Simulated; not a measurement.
## Single-point calculation, with input and output: W$_{3}$N$_{2}$

W$_{3}$N$_{2}$ (R-3m, 5 atoms in the cell), set up with DFT, PBE, plane waves, PAW.

The structure was made by swapping elements on the sites of another compound; it need not be a known phase.

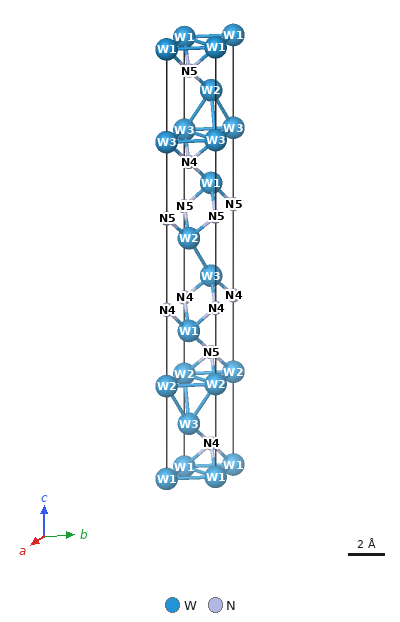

*The structure (ball-and-stick view of the cell 3 times as large as that of the calculation, set on its symmetry axes, seen slightly off an axis; atoms are numbered from 1 in the order of the input).*

Near neighbours in the crystal (not all of them lie inside the picture): W has 6 N at 2.23 Å and 6 W at 2.81 Å; W has 3 N at 2.17 Å and 9 W at 2.81 to 2.97 Å; N has 6 W at 2.17 to 2.23 Å.

## Input
```yaml
crystal:
  lattice:
    - [1.4051327794, 0.8112537884, 8.4159396372]
    - [-1.4051327794, 0.8112537884, 8.4159396372]
    - [0.0, -1.6225075769, 8.4159396372]
  atoms:
    - { symbol: W, position: [0.0, 0.0, 0.0] }
    - { symbol: W, position: [0.2159479397, 0.2159479397, 0.2159479397] }
    - { symbol: W, position: [0.7840520603, 0.7840520603, 0.7840520603] }
    - { symbol: "N", position: [0.3936829815, 0.3936829815, 0.3936829815] }
    - { symbol: "N", position: [0.6063170185, 0.6063170185, 0.6063170185] }
basis:
  ecutwfc: 420
kpoints:
  mp_grid: { grid: [18, 18, 18] }
hamiltonian:
  xc: pbe
scf:
  occupations: { method: gaussian, width: 0.1 }
  convergence: { dr2_threshold: 0.0 }
  max_iter: 75
output:
  forces: true
  eigenvalues: true
  stress: true
```

Launch command:
```bash
dft run input.yaml --threads 1 --pin off --max-ram 2560MiB --backend cpu --events-out ev --progress --plain --runs-dir out
```

## Output
```
Error: invalid value for `scf.convergence.dr2_threshold`: must be finite and > 0; got 0 eV
```

## Outcome

```json
{"quantity": "outcome", "value": "refused by the program"}
{"quantity": "space group (tolerance 0.01 Å)", "value": "R-3m (166)"}
{"quantity": "hardware", "value": "1 thread of Intel Xeon @ 2.50GHz (Skylake/Cascade Lake), 189 GiB of memory available, shared host"}
```

The input was spoiled on purpose: a threshold that can't be met (`scf.convergence.dr2_threshold`). The program refused the input: “invalid value for `scf.convergence.dr2_threshold`: must be finite and > 0; got 0 eV”

Time and hardware: the run behind this (5 atoms in its input) lasted 0.09 s of wall time on one thread of Intel Xeon at 2.5 GHz (Skylake/Cascade Lake). The machine was shared, and the program was a development build.
